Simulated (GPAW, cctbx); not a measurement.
# How the cutoff changes the density of Ni₃Sn

Ni₃Sn, cubic, space group Pm3̄m (No. 221); a = 3.736 Å. Three structure factors of the conventional cell, by PBE in GPAW, with cutoffs from 250 eV to 750 eV on a 6 × 6 × 6 mesh. The cell and the atoms were relaxed with PBE first.

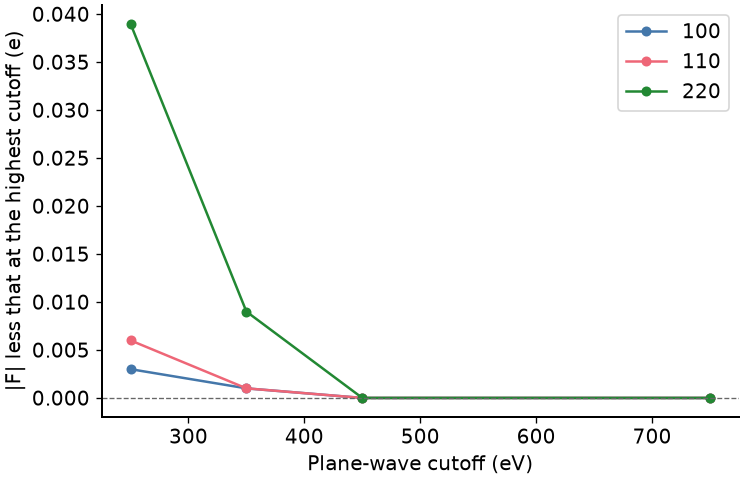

At 250 eV the worst of the three is off by 0.039 e from the last run. From 450 eV on, all three stay within 0.005 e of it. Bonding changes these structure factors by 0.26, 0.20 and 0.13 e.

Unless a measurement is named, the values are calculated.

Measured cost of the runs behind these results (Ni3Sn), on shared hosts:

| program | run | level | atoms | k-mesh | cutoff | hardware | runs | wall time |
| --- | --- | --- | --- | --- | --- | --- | --- | --- |
| GPAW | SCF and density | PBE, spin-polarised | 4 | 6×6×6 | 450 eV | 4 MPI ranks of Arm Neoverse N1 | 1 | 34 s |
| cctbx | structure factors | – | – | – | – | 1 thread of Arm Neoverse N1 | 4 | 0.4 to 0.44 s each |
| GPAW | SCF and density | PBE, spin-polarised | 4 | 6×6×6 | 250 eV | 4 MPI ranks of Arm Neoverse N1 | 1 | 17 s |
| GPAW | SCF and density | PBE, spin-polarised | 4 | 6×6×6 | 350 eV | 4 MPI ranks of Arm Neoverse N1 | 1 | 27 s |
| GPAW | SCF and density | PBE, spin-polarised | 4 | 6×6×6 | 750 eV | 4 MPI ranks of Arm Neoverse N1 | 1 | 51 s |

Each time is that of one step. Some steps read the files of earlier runs, which need not all be listed here.
